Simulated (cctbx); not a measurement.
# What bonding does to the structure factors of VIr₃

VIr₃, cubic, space group Pm3̄m (No. 221), a = 3.832 Å. Static structure factors of the conventional cell, from a PBE density from GPAW (a 450 eV cutoff and 6 × 6 × 6 k-points), are set against those of free spherical atoms at the same places. The geometry is the one relaxed with PBE. The run is spin-polarised and started ferromagnetic.

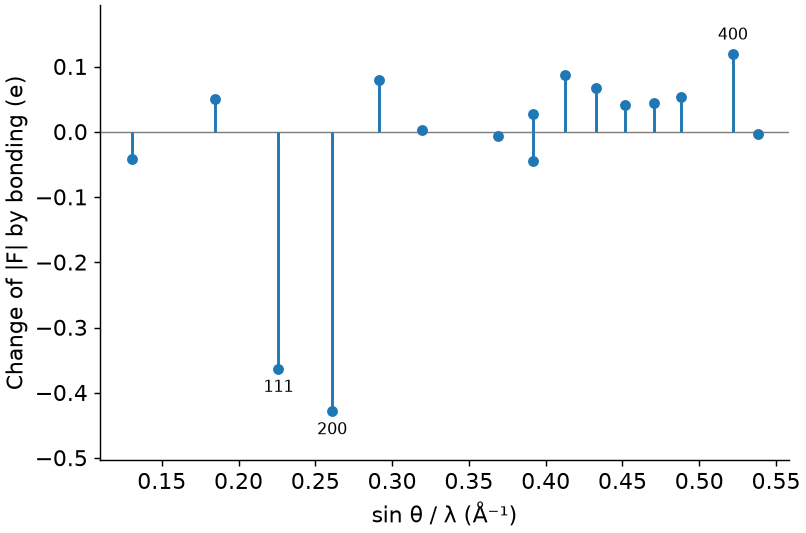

Among the reflections shown the largest change is on 200: |F| goes from 196.57 to 196.14 e, a change of −0.2 %. Past 0.37 Å⁻¹ no reflection shown changes by more than 0.12 e. The outer electrons, which bonding moves, are spread out in space, so they scatter to low angles; the compact cores rule the rest.

The run says nothing on whether this crystal structure is the stable one.

Values given without a source come from calculations.

Measured cost of this study's runs, whether or not they are used above (VIr3), on shared hosts:

| program | run | level | atoms | k-mesh | cutoff | hardware | wall time |
| --- | --- | --- | --- | --- | --- | --- | --- |
| GPAW | SCF and density | PBE, spin-polarised | 4 | 6×6×6 | 450 eV | 4 MPI ranks of Arm Neoverse N1 | 34 s |
| cctbx | structure factors | – | – | – | – | 1 thread of Arm Neoverse N1 | 0.46 s |

Each time is that of one step. Some steps read the files of earlier runs, which need not all be listed here.
